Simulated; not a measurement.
# Zr3Si: a trial structure relaxed, part 3 of 3

Aim: relax Zr3Si from this start, AlF3 type (R-3c, No. 167), and see where it ends.

DFT PBE, scalar-relativistic, plane waves, PAW. Earlier steps stand in the parts before.

### 4 Full relaxation

input.yaml

```yaml
crystal:
  lattice:
    - [3.0630356789, 1.7684444738, 5.7802661542]
    - [-3.0630356789, 1.7684444738, 5.7802661542]
    - [0.0, -3.5368889475, 5.7802661542]
  atoms:
    - { symbol: Zr, position: [0.559724427, 0.940275573, 0.25] }
    - { symbol: Zr, position: [0.25, 0.559724427, 0.940275573] }
    - { symbol: Zr, position: [0.940275573, 0.25, 0.559724427] }
    - { symbol: Zr, position: [0.440275573, 0.059724427, 0.75] }
    - { symbol: Zr, position: [0.75, 0.440275573, 0.059724427] }
    - { symbol: Zr, position: [0.059724427, 0.75, 0.440275573] }
    - { symbol: Si, position: [0.0, 0.0, 0.0] }
    - { symbol: Si, position: [0.5, 0.5, 0.5] }
basis:
  ecutwfc: 420
kpoints:
  mp_grid: { grid: [6, 6, 6] }
hamiltonian:
  xc: pbe
scf:
  occupations: { method: gaussian, width: 0.1 }
output:
  forces: true
  stress: true
  eigenvalues: true
  write_density: true
  write_potential: true
  elf: true
  volumetric_format: npy
relax:
  adjacent_minimum: "off"
  f_tol: 0.01
  max_steps: 80
  cell: { stress_tol: 0.05 }
```

Started as:

```console
> dft run input.yaml --threads 1 --pin off --max-ram 2560MiB --backend cpu --events-out ev --progress --plain --runs-dir out
```

Log:

```text
Warning: RAYON_NUM_THREADS=1 ignored (pool sized by the plan → 1); use --threads N
Engine: dft, x86_64-unknown-linux-gnu
Pseudopotentials: kind: paw
Pseudopotential: Zr, paw, valence charge 12, recommended cutoff 420 eV (normal), Zr.paw
Pseudopotential: Si, paw, valence charge 4, recommended cutoff 420 eV (normal), Si.paw
Functional definition: PBE
  parameter kappa = 0.804
  parameter beta = 0.06672455060314922
  exchange = pbe_x(kappa = kappa, mu = beta*pi^2/3)
  correlation = pbe_c(beta = beta)
Crystal: 8 atoms, lattice volume = 187.864 Å³
Basis set: ecut = 420 eV, 3703 PW (Γ), exchange–correlation on 96×96×96 points (8 copies of the dense FFT grid, shifted against one another)
Bands: 48, of which v1, the nominal top of the filled ones, is band 40 counted from 1 (39 counted from 0)
Symmetry: 12 space group operations
Space group: R-3c (ITA 167), of the structure as read, at distance tolerance 5.7e-5 Å
k-points: 32 of 216
Non-local potential: Zr, projectors of the file, l = 0: 3, l = 1: 2, l = 2: 2, l = 3: 2
Non-local potential: Si, projectors of the file, l = 0: 2, l = 1: 2, l = 2: 2
PAW form: soft (Blöchl's): semilocal exchange-correlation on the pseudo side does not see the compensation charge
PAW one-centre angular grid: Zr, 590 points (default); XC on 64 Gauss nodes
PAW one-centre angular grid: Si, 110 points (default); XC on 64 Gauss nodes
Initial density: superposition of atomic densities (neutral atoms: chi_scale 0, normalization atom), corrected by the library's trained network
Initial wavefunctions: pseudopotential atomic-orbital guess
Functional: x = pbe(κ = 0.804, μ = 0.2195149727645171), c = pbe(β = 0.06672455060314922)
SCF iter   1: F=—  HF=-26375.130577 eV  |F-HF|=—  |Δ(HF+E_count)|=         —  Δρ=5.19e-3  dr2=6.14e-2  ethr=1.77e-3  ⟨swp⟩=5.9  Hψ=6194  notcnv=0
preconditioner: auto → Kerker (q_TF=auto, 2.366 Å⁻¹)  [metal: Δε(μ)=0.013 eV  Ē_g=3.364 eV  σ=0.100 eV  W_gap=0.07  n_scr=46 (ndim 8)  ℏωp=15.3 eV  f_vac=0.000  D(μ)=5.59/eV (n_scr^D=34)]
SCF iter   2: F=—  HF=-26375.121391 eV  |F-HF|=—  |Δ(HF+E_count)|=   9.19e-3  Δρ=3.03e-3  dr2=2.09e-2  ethr=7.67e-5  ⟨swp⟩=1.1  Hψ=1795  notcnv=0
SCF iter   3: F=—  HF=-26375.117675 eV  |F-HF|=—  |Δ(HF+E_count)|=   3.72e-3  Δρ=4.26e-4  dr2=2.36e-4  ethr=2.61e-5  ⟨swp⟩=2.0  Hψ=1910  notcnv=0
SCF iter   4: F=—  HF=-26375.117660 eV  |F-HF|=—  |Δ(HF+E_count)|=   1.56e-5  Δρ=1.18e-4  dr2=2.85e-5  ethr=2.95e-7  ⟨swp⟩=2.3  Hψ=2593  notcnv=0
SCF iter   5: F=—  HF=-26375.117699 eV  |F-HF|=—  |Δ(HF+E_count)|=   3.89e-5  Δρ=2.94e-5  dr2=2.05e-6  ethr=3.56e-8  ⟨swp⟩=1.0  Hψ=1490  notcnv=0
SCF iter   6: F=-26375.117699 eV  HF=-26375.117699 eV  |F-HF|=2.02e-8  |Δ(HF+E_count)|=   8.66e-8  Δρ=5.74e-6  dr2=7.40e-8  ethr=1.25e-10  ⟨swp⟩=12.2  Hψ=10838  notcnv=0
SCF 1 converged in 6 iterations: F = -26375.117699 eV  dr2 = 7.40e-8
relax step   1: F+E_penalty+E_count = -26375.11769859 eV  Δ(F+E_penalty+E_count) = +0.000e0 eV  max|allowed force component| = 4.027e-2 eV/Å  Δτ_max = 0.0000 Å  P = -0.103 GPa  Ω = 187.864 Å³  (6 SCF iters, dr2 threshold 1.00e-7 eV, accepted)
Crystal: 8 atoms, lattice volume = 184.665 Å³
Basis set: ecut = 420 eV, 3607 PW (Γ), exchange–correlation on 96×96×96 points (8 copies of the dense FFT grid, shifted against one another)
Initial density: handed on by an earlier stage of this run
Initial wavefunctions: those handed on with the density
iter 1 solved again at ethr=8.32e-5 eV; its pass at ethr=3.10e-3 eV (dr2=6.66e-2 eV) is discarded
SCF iter   1: F=—  HF=-26375.103920 eV  |F-HF|=—  |Δ(HF+E_count)|=         —  Δρ=4.02e-3  dr2=7.30e-2  ethr=8.32e-5  ⟨swp⟩=1.0  Hψ=7349  notcnv=0
preconditioner: auto → Kerker (q_TF=auto, 2.373 Å⁻¹)  [metal: Δε(μ)=0.009 eV  Ē_g=3.332 eV  σ=0.100 eV  W_gap=0.05  n_scr=46 (ndim 8)  ℏωp=15.5 eV  f_vac=0.000  D(μ)=8.39/eV (n_scr^D=70)]
SCF iter   2: F=—  HF=-26375.091418 eV  |F-HF|=—  |Δ(HF+E_count)|=   1.25e-2  Δρ=2.01e-3  dr2=1.88e-2  ethr=8.32e-5  ⟨swp⟩=1.0  Hψ=1536  notcnv=0
SCF iter   3: F=—  HF=-26375.087245 eV  |F-HF|=—  |Δ(HF+E_count)|=   4.17e-3  Δρ=2.23e-4  dr2=9.06e-5  ethr=2.35e-5  ⟨swp⟩=2.0  Hψ=1986  notcnv=0
SCF iter   4: F=—  HF=-26375.087278 eV  |F-HF|=—  |Δ(HF+E_count)|=   3.30e-5  Δρ=4.98e-5  dr2=4.96e-6  ethr=1.13e-7  ⟨swp⟩=2.0  Hψ=2072  notcnv=0
SCF iter   5: F=—  HF=-26375.087278 eV  |F-HF|=—  |Δ(HF+E_count)|=   5.02e-9  Δρ=1.00e-5  dr2=2.53e-7  ethr=6.20e-9  ⟨swp⟩=2.6  Hψ=2505  notcnv=0
SCF iter   6: F=-26375.087278 eV  HF=-26375.087278 eV  |F-HF|=1.71e-9  |Δ(HF+E_count)|=   4.27e-8  Δρ=2.34e-6  dr2=1.14e-8  ethr=1.93e-10  ⟨swp⟩=10.1  Hψ=9854  notcnv=0
SCF 2 converged in 6 iterations: F = -26375.087278 eV  dr2 = 1.14e-8
relax step   2: F+E_penalty+E_count = -26375.08727774 eV  Δ(F+E_penalty+E_count) = +3.042e-2 eV  max|allowed force component| = 2.265e-1 eV/Å  Δτ_max = 0.0378 Å  P = +1.029 GPa  Ω = 184.665 Å³  energy of the carried Pulay correction = +3.587e-4 eV  (6 SCF iters, dr2 threshold 1.54e-7 eV, rejected (line search))
Crystal: 8 atoms, lattice volume = 187.856 Å³
iter 1 solved again at ethr=5.12e-5 eV; its pass at ethr=3.10e-3 eV (dr2=4.10e-2 eV) is discarded
SCF iter   1: F=—  HF=-26375.127985 eV  |F-HF|=—  |Δ(HF+E_count)|=         —  Δρ=2.94e-3  dr2=3.84e-2  ethr=5.12e-5  ⟨swp⟩=1.0  Hψ=7189  notcnv=0
preconditioner: auto → Kerker (q_TF=auto, 2.366 Å⁻¹)  [metal: Δε(μ)=0.007 eV  Ē_g=3.355 eV  σ=0.100 eV  W_gap=0.04  n_scr=46 (ndim 8)  ℏωp=15.3 eV  f_vac=0.000  D(μ)=5.98/eV (n_scr^D=52)]
SCF iter   2: F=—  HF=-26375.121422 eV  |F-HF|=—  |Δ(HF+E_count)|=   6.56e-3  Δρ=1.53e-3  dr2=1.08e-2  ethr=4.80e-5  ⟨swp⟩=1.0  Hψ=1536  notcnv=0
SCF iter   3: F=—  HF=-26375.118926 eV  |F-HF|=—  |Δ(HF+E_count)|=   2.50e-3  Δρ=1.75e-4  dr2=6.72e-5  ethr=1.35e-5  ⟨swp⟩=2.0  Hψ=1984  notcnv=0
SCF iter   4: F=—  HF=-26375.118913 eV  |F-HF|=—  |Δ(HF+E_count)|=   1.28e-5  Δρ=3.72e-5  dr2=3.02e-6  ethr=8.41e-8  ⟨swp⟩=2.1  Hψ=2093  notcnv=0
SCF iter   5: F=—  HF=-26375.118956 eV  |F-HF|=—  |Δ(HF+E_count)|=   4.37e-5  Δρ=7.57e-6  dr2=1.46e-7  ethr=3.78e-9  ⟨swp⟩=2.1  Hψ=2464  notcnv=0
SCF iter   6: F=—  HF=-26375.118956 eV  |F-HF|=—  |Δ(HF+E_count)|=   2.19e-8  Δρ=1.81e-6  dr2=7.34e-9  ethr=1.82e-10  ⟨swp⟩=2.2  Hψ=2032  notcnv=0
SCF iter   7: F=—  HF=-26375.118956 eV  |F-HF|=—  |Δ(HF+E_count)|=  4.44e-10  Δρ=3.70e-7  dr2=4.01e-10  ethr=9.18e-12  ⟨swp⟩=2.1  Hψ=2158  notcnv=0
SCF iter   8: F=-26375.118956 eV  HF=-26375.118956 eV  |F-HF|=3.64e-12  |Δ(HF+E_count)|=  5.46e-11  Δρ=7.55e-8  dr2=1.20e-11  ethr=1.00e-12  ⟨swp⟩=7.2  Hψ=7553  notcnv=0
SCF 3 converged in 8 iterations: F = -26375.118956 eV  dr2 = 1.20e-11
relax step   3: F+E_penalty+E_count = -26375.11895638 eV  Δ(F+E_penalty+E_count) = -1.258e-3 eV  max|allowed force component| = 2.264e-2 eV/Å  Δτ_max = 0.0077 Å  P = -0.220 GPa  Ω = 187.856 Å³  energy of the carried Pulay correction = +8.743e-7 eV  (8 SCF iters, accepted)
Crystal: 8 atoms, lattice volume = 187.339 Å³
Basis set: ecut = 420 eV, 3667 PW (Γ), exchange–correlation on 96×96×96 points (8 copies of the dense FFT grid, shifted against one another)
iter 1 solved again at ethr=4.15e-7 eV; its pass at ethr=3.10e-3 eV (dr2=3.32e-4 eV) is discarded
SCF iter   1: F=—  HF=-26375.119470 eV  |F-HF|=—  |Δ(HF+E_count)|=         —  Δρ=2.27e-4  dr2=3.34e-4  ethr=4.15e-7  ⟨swp⟩=2.7  Hψ=6754  notcnv=0
preconditioner: auto → Kerker (q_TF=auto, 2.368 Å⁻¹)  [metal: Δε(μ)=0.003 eV  Ē_g=3.342 eV  σ=0.100 eV  W_gap=0.02  n_scr=46 (ndim 8)  ℏωp=15.3 eV  f_vac=0.000  D(μ)=6.29/eV (n_scr^D=52)]
SCF iter   2: F=—  HF=-26375.119418 eV  |F-HF|=—  |Δ(HF+E_count)|=   5.23e-5  Δρ=1.22e-4  dr2=9.72e-5  ethr=4.15e-7  ⟨swp⟩=1.9  Hψ=1605  notcnv=0
SCF iter   3: F=—  HF=-26375.119425 eV  |F-HF|=—  |Δ(HF+E_count)|=   7.03e-6  Δρ=2.27e-5  dr2=2.18e-6  ethr=1.21e-7  ⟨swp⟩=2.0  Hψ=2022  notcnv=0
SCF iter   4: F=-26375.119424 eV  HF=-26375.119425 eV  |F-HF|=2.69e-8  |Δ(HF+E_count)|=   5.75e-7  Δρ=5.47e-6  dr2=7.60e-8  ethr=2.19e-10  ⟨swp⟩=6.2  Hψ=10223  notcnv=0
SCF 4 converged in 4 iterations: F = -26375.119424 eV  dr2 = 7.60e-8
relax step   4: F+E_penalty+E_count = -26375.11942450 eV  Δ(F+E_penalty+E_count) = -4.681e-4 eV  max|allowed force component| = 7.323e-3 eV/Å  Δτ_max = 0.0011 Å  P = +0.063 GPa  Ω = 187.339 Å³  energy of the carried Pulay correction = +5.847e-5 eV  (4 SCF iters, dr2 threshold 1.75e-7 eV, accepted)
Crystal: 8 atoms, lattice volume = 187.480 Å³
iter 1 solved again at ethr=6.05e-8 eV; its pass at ethr=3.10e-3 eV (dr2=4.84e-5 eV) is discarded
SCF iter   1: F=—  HF=-26375.119562 eV  |F-HF|=—  |Δ(HF+E_count)|=         —  Δρ=1.55e-4  dr2=5.63e-5  ethr=6.05e-8  ⟨swp⟩=2.8  Hψ=7412  notcnv=0
preconditioner: auto → Kerker (q_TF=auto, 2.367 Å⁻¹)  [metal: Δε(μ)=0.009 eV  Ē_g=3.340 eV  σ=0.100 eV  W_gap=0.05  n_scr=46 (ndim 8)  ℏωp=15.3 eV  f_vac=0.000  D(μ)=6.31/eV (n_scr^D=52)]
SCF iter   2: F=—  HF=-26375.119546 eV  |F-HF|=—  |Δ(HF+E_count)|=   1.58e-5  Δρ=9.10e-5  dr2=1.99e-5  ethr=6.05e-8  ⟨swp⟩=1.2  Hψ=1544  notcnv=0
SCF iter   3: F=—  HF=-26375.119580 eV  |F-HF|=—  |Δ(HF+E_count)|=   3.45e-5  Δρ=1.11e-5  dr2=3.09e-7  ethr=2.48e-8  ⟨swp⟩=2.0  Hψ=2047  notcnv=0
SCF iter   4: F=-26375.119580 eV  HF=-26375.119580 eV  |F-HF|=1.63e-9  |Δ(HF+E_count)|=   4.35e-8  Δρ=3.31e-6  dr2=1.67e-8  ethr=6.03e-11  ⟨swp⟩=9.3  Hψ=9398  notcnv=0
SCF 5 converged in 4 iterations: F = -26375.119580 eV  dr2 = 1.67e-8
relax step   5: F+E_penalty+E_count = -26375.11958028 eV  Δ(F+E_penalty+E_count) = -1.558e-4 eV  max|allowed force component| = 1.608e-3 eV/Å  Δτ_max = 0.0014 Å  P = +0.010 GPa  Ω = 187.480 Å³  energy of the carried Pulay correction = +4.269e-5 eV  (4 SCF iters, dr2 threshold 4.82e-8 eV, accepted)
Initial wavefunctions: pseudopotential atomic-orbital guess (no wavefunctions were taken with the density)
iter 1 solved again at ethr=2.95e-7 eV; its pass at ethr=3.10e-3 eV (dr2=2.36e-4 eV) is discarded
SCF iter   1: F=—  HF=-26375.119502 eV  |F-HF|=—  |Δ(HF+E_count)|=         —  Δρ=7.71e-6  dr2=2.58e-8  ethr=2.95e-7  ⟨swp⟩=3.2  Hψ=10668  notcnv=0
eigensolver tolerance schedule: the retry pair's looser diagonalisation over-reported the residual by 9144.57 of it (diagonalisation noise at 6.72 of the residual, at the tolerance the schedule requests for it); recorded, not acted on — ethr = c·dr2/N_el stays at c = 1.0e-1
preconditioner: auto → Kerker (q_TF=auto, 2.367 Å⁻¹)  [metal: Δε(μ)=0.009 eV  Ē_g=3.339 eV  σ=0.100 eV  W_gap=0.05  n_scr=46 (ndim 8)  ℏωp=15.3 eV  f_vac=0.000  D(μ)=6.32/eV (n_scr^D=52)]
SCF iter   2: F=—  HF=-26375.119537 eV  |F-HF|=—  |Δ(HF+E_count)|=   3.51e-5  Δρ=4.12e-6  dr2=7.80e-9  ethr=3.23e-11  ⟨swp⟩=2.9  Hψ=3376  notcnv=0
SCF iter   3: F=—  HF=-26375.119537 eV  |F-HF|=—  |Δ(HF+E_count)|=   4.27e-8  Δρ=5.16e-7  dr2=5.45e-10  ethr=9.76e-12  ⟨swp⟩=2.9  Hψ=2791  notcnv=0
SCF iter   4: F=-26375.119537 eV  HF=-26375.119537 eV  |F-HF|=4.00e-11  |Δ(HF+E_count)|=  1.09e-11  Δρ=1.91e-7  dr2=4.98e-11  ethr=1.00e-12  ⟨swp⟩=7.9  Hψ=7537  notcnv=0
SCF 6 converged in 4 iterations: F = -26375.119537 eV  dr2 = 4.98e-11
relax step   6: F+E_penalty+E_count = -26375.11953667 eV  Δ(F+E_penalty+E_count) = +4.361e-5 eV  max|allowed force component| = 1.629e-3 eV/Å  Δτ_max = 0.0000 Å  P = +0.010 GPa  Ω = 187.480 Å³  stress off target by 2.43e-2 GPa  SCF on the basis re-selected at this cell (its energy is not comparable with the rows above)  (4 SCF iters)
basis re-selected at this cell: Δ(F+E_penalty+E_count) = +4.361e-5 eV, ΔP = -0.000 GPa vs the last step (what re-selecting the basis moved, of the pressure what is left beyond the Pulay correction that the steps carried, after the strain that the cell walked since its last selection, with what the two solves' SCF thresholds leave and, on support functions, any second-order correction that the steps lacked; it is no measure of the basis error at this ecutwfc). This SCF's stress stands 2.43e-2 GPa from its target on what of the cell is left free (relax.cell.stress_tol is 5.00e-2 GPa) and its largest allowed force component is 1.63e-3 eV/Å (relax.f_tol is 1.00e-2 eV/Å): within both
SCF converged after 4 iterations
Free energy (F): -26375.119537 eV
Harris-Foulkes:  -26375.119537 eV  (|F-HF|=4.00e-11)
Internal energy: -26375.087930 eV  (E = F + TS)
E sigma→0 (E₀):  -26375.103733 eV
Entropy (-TS):   -0.031607 eV (-3.951 meV/atom)
Fermi energy:    11.241583 eV
--- Per-component energies (eV) ---
  E_band       = -721.711954
  E_kinetic    = 2070.984990
  E_local      = -4340.207999  (includes V_loc(G=0)·N_el)
  E_nonlocal   = 533.700397
  E_hartree    = 1368.100403
  E_xc         = -1078.236628
  E_vxc        = -1235.916678  (∫ρ·V_xc dr)
  E_paw        = -18749.262875  (= ΣΔE_a)
  E_vpaw       = -486.473520  (= ΣTr[D̂ρ^β])
  E_aug_tail   = 0.000162  (compensation charges beyond the density's cutoff)
  E_ewald      = -6180.166380
  E_smearing   = -0.031607  (= −TS)
  E_closure    = 0.000000  (closes the sum)
  Σ components = -26375.119537   (vs F -26375.119537, Δ=0.00e0)
--- Forces (eV/Å), atoms counted from 1 ---
  atom   1  Zr     0.00162884     0.00000000    -0.00000000
  atom   2  Zr    -0.00081442     0.00141062    -0.00000000
  atom   3  Zr    -0.00081442    -0.00141062     0.00000000
  atom   4  Zr    -0.00162884     0.00000000     0.00000000
  atom   5  Zr     0.00081442    -0.00141062     0.00000000
  atom   6  Zr     0.00081442     0.00141062    -0.00000000
  atom   7  Si     0.00000000    -0.00000000     0.00000000
  atom   8  Si     0.00000000     0.00000000     0.00000000
  max |Σ_I F_I| component: 2.55e-17 eV/Å
--- Stress (GPa, compression-positive) ---
        0.002978      -0.000000      -0.000000
       -0.000000       0.002978       0.000000
       -0.000000       0.000000       0.024309
  P = ⅓ Tr σ = 0.0101 GPa (0.101 kbar)
--- Band table (eV; the first three rows and the last of 32) ---
  k-point 0: bands = ["-37.5231", "-37.4828", "-37.4654", "-37.4654", "-37.4601", "-37.4601", "-15.7442", "-15.7119", "-15.6725", "-15.6725", "-15.6696", "-15.6338", "-15.6338", "-15.5561", "-15.4812", "-15.4389", "-15.4389", "-15.4298", "-15.4298", "-15.3711", "-15.3711", "-15.3536", "-15.3279", "-15.3279", "2.9637", "4.5359", "7.6569", "8.2698", "8.2698", "8.7611", "9.5623", "9.5681", "9.5681", "10.2749", "10.2749", "10.5291", "10.6856", "11.1281", "11.1281", "11.1892", "11.7901", "11.8339", "11.8339", "12.3480", "12.3480", "12.5941", "12.5954", "13.0875"]
  k-point 1: bands = ["-37.5194", "-37.4827", "-37.4673", "-37.4659", "-37.4611", "-37.4606", "-15.7326", "-15.7278", "-15.7039", "-15.6786", "-15.6588", "-15.6268", "-15.5825", "-15.5167", "-15.4837", "-15.4533", "-15.4394", "-15.4261", "-15.4198", "-15.3924", "-15.3816", "-15.3623", "-15.3477", "-15.3325", "3.0878", "4.4331", "7.8328", "7.9586", "8.3255", "9.1699", "9.2824", "9.2955", "9.5954", "10.2328", "10.2888", "10.4703", "10.6661", "10.9879", "11.2469", "11.2917", "11.4996", "11.9064", "12.0155", "12.1297", "12.4299", "12.4661", "12.6240", "12.9070"]
  k-point 2: bands = ["-37.5095", "-37.4861", "-37.4690", "-37.4664", "-37.4633", "-37.4626", "-15.7464", "-15.7345", "-15.6927", "-15.6748", "-15.6467", "-15.5767", "-15.5333", "-15.5197", "-15.4604", "-15.4540", "-15.4506", "-15.4404", "-15.4300", "-15.4103", "-15.4035", "-15.3865", "-15.3613", "-15.3479", "3.4087", "4.1670", "7.7786", "8.2165", "8.4248", "8.7545", "8.8361", "9.3791", "9.8628", "10.1955", "10.3019", "10.3846", "10.5957", "10.6718", "11.1660", "11.1729", "11.6081", "11.7304", "11.8745", "12.0863", "12.4217", "12.6666", "12.7980", "13.0988"]
  k-point 31: bands = ["-37.5030", "-37.5030", "-37.4627", "-37.4627", "-37.4627", "-37.4627", "-15.7049", "-15.7049", "-15.6198", "-15.6198", "-15.6198", "-15.6198", "-15.5567", "-15.5567", "-15.4999", "-15.4999", "-15.4696", "-15.4696", "-15.4696", "-15.4696", "-15.3488", "-15.3488", "-15.3488", "-15.3488", "3.7363", "3.7363", "8.0520", "8.0520", "8.7599", "8.7599", "8.7599", "8.7599", "10.3719", "10.3719", "10.7836", "10.7836", "10.8140", "10.8140", "10.8140", "10.8140", "11.4530", "11.4530", "12.0526", "12.0526", "12.0526", "12.0526", "13.7545", "13.7545"]
--- Relaxed structure (5 steps of the walk, 4 accepted, 1 SCFs on fresh bases) ---
  F+E_penalty+E_count = -26375.11953667 eV   max|allowed force component| = 1.629e-3 eV/Å   (the final SCF, on the basis selected at the relaxed cell)
  cell:  # Å, volume = 187.4801 Å³
    - [3.054479359164882, 1.7635044802647262, 5.800830113530321]
    - [-3.054479359164882, 1.7635044802647262, 5.800830113530321]
    - [-1.522992266649401e-34, -3.5270089604792747, 5.800830113545575]
  atoms:
    - { symbol: Zr, position: [0.5588793000100678, 0.9411206999899323, 0.25] }
    - { symbol: Zr, position: [0.2500000000000001, 0.5588793000100678, 0.9411206999899324] }
    - { symbol: Zr, position: [0.9411206999899322, 0.25000000000000006, 0.5588793000100677] }
    - { symbol: Zr, position: [0.4411206999899324, 0.058879300010067914, 0.7500000000000001] }
    - { symbol: Zr, position: [0.75, 0.44112069998993225, 0.05887930001006769] }
    - { symbol: Zr, position: [0.05887930001006775, 0.75, 0.4411206999899323] }
    - { symbol: Si, position: [2.5111157545263432e-20, 2.9884522020575507e-21, -2.809960974717839e-20] }
    - { symbol: Si, position: [0.5000000000000001, 0.5000000000000001, 0.5000000000000001] }
```

Run time: 97 s. Hardware: 1 thread of Intel Xeon Platinum 8375C at 2.90GHz (Ice Lake), shared host; peak memory 0.64 GiB.

Relaxation path:

```
step  energy from step 1 (eV/cell)  largest force component (eV/Å)  pressure (GPa)  volume (Å³)
   1                        0.0000                          0.0403           -0.10       187.86
   2                        0.0304                          0.2265            1.03       184.67
   3                       -0.0013                          0.0226           -0.22       187.86
   4                       -0.0017                          0.0073            0.06       187.34
   5                       -0.0019                          0.0016            0.01       187.48
   6                       -0.0018                          0.0016            0.01       187.48
```

Step 1 is the start. Step 6 repeats the geometry before it on a plane-wave basis chosen anew for that cell, so its energy need not be comparable with the rows above. Step 2 was tried and not accepted.

Lengths and angles in the start's conventional setting:

|  | before | after | change |
| --- | --- | --- | --- |
| a (Å) | 6.126 | 6.109 | -0.3 % |
| b (Å) | 6.126 | 6.109 | -0.3 % |
| c (Å) | 17.341 | 17.402 | +0.4 % |
| volume (Å³/atom) | 23.48 | 23.44 | -0.2 % |
| shortest distance (Å) | 2.564 | 2.564 | 0.0 % |
| space group (0.01 Å) | R-3c | R-3c | same |

Forces and stress were held to the start's 12 operations: a distortion of lower symmetry was not tested.

The maps below are laid out on this run's own conventional cell (a, b, c = 6.109, 6.109, 17.402 Å).

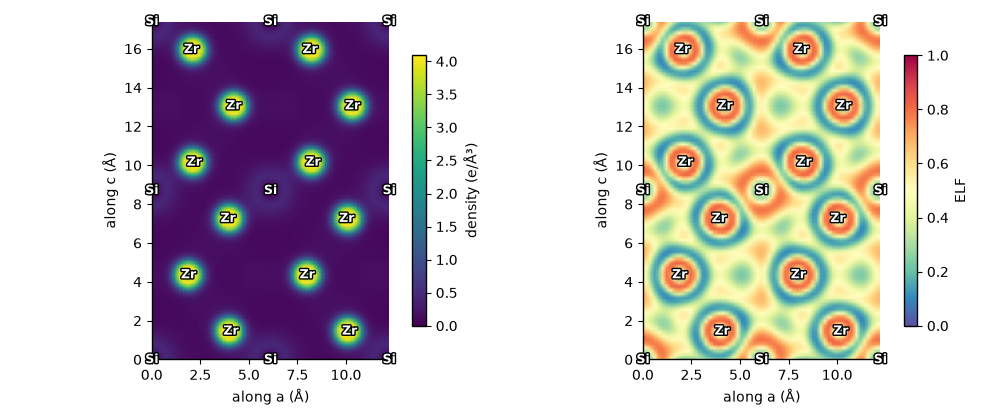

Density (left) and ELF (right) in a lattice plane of the grid's cell (edges 6.11 and 17.40 Å, at 0.000 of the third edge), which holds Zr and Si. Only atoms in the plane are labelled. Both are smooth fields of the valence electrons: close to the nuclei they are not physical.

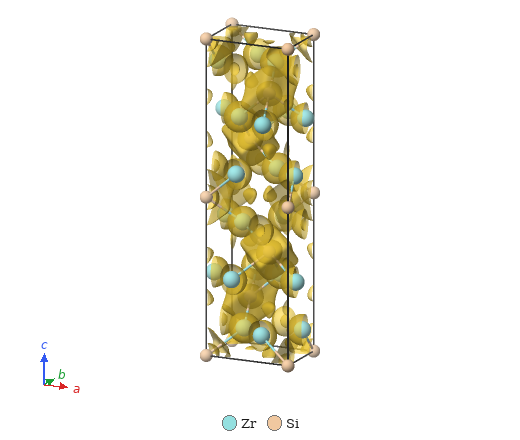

Surface of ELF = 0.62, drawn in one cell.

Maxima of ELF outside the ion cores: 0.79 beside Si, off the lines to its neighbours, 1.0 Å from Si; 0.68 between the atoms, 2.2 Å from Zr.

### 5 Results

This closing draws on all 3 parts. Changes of volume or cell count from the first structure of part 1.

Formation energies count from the elements, computed with the same settings in runs not shown here.

```
                          quantity                                                                        value
               cell (conventional)  a = 6.109 Å, b = 6.109 Å, c = 17.402 Å, α = 90.00°, β = 90.00°, γ = 120.00°
                       space group                                                               R-3c (No. 167)
                            volume                                                                23.44 Å³/atom
                   gap on the mesh                                                                 none (metal)
formation energy from the elements                                                               -0.059 eV/atom
```

The space group stayed R-3c, and from the first guess the volume went from 21.08 to 23.44 Å³/atom. With -0.06 eV/atom it lies under the elements, which doesn't yet make it stable against other compounds of them.
